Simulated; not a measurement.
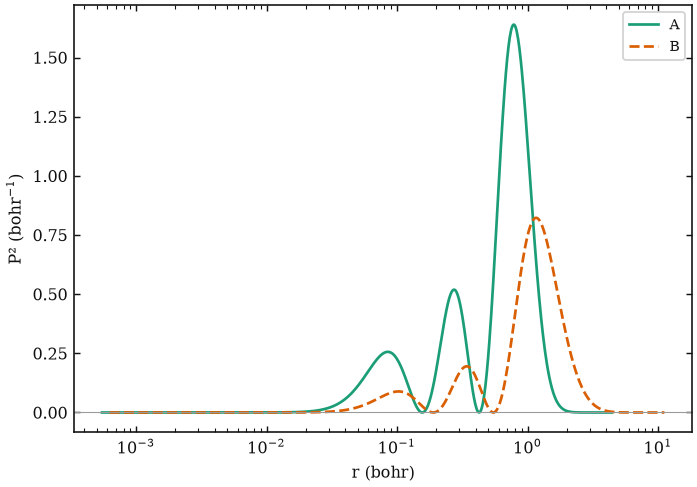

Two nuclei with the same 79 electrons, [Xe] 4f14 5d10 6s1 (high spin), were computed: Hg⁺; U¹³⁺. Level of theory: scalar-relativistic Kohn-Sham, BLYP, spin-polarised, spherical densities, finite nucleus. Computed with the in-house radial solver.

The plot shows P² of the 5d up orbital in both runs (large components where relativistic).

Question: Which curve belongs to which run?

Answer: A is U¹³⁺ (⟨r⟩ = 0.848 bohr, eigenvalue −294.4 eV); B is Hg⁺ (⟨r⟩ = 1.48 bohr, eigenvalue −18.8 eV). The larger nuclear charge pulls the orbital in.

Run times: two timed runs behind this took 0.33 s of wall time each, on one thread (processor not recorded).
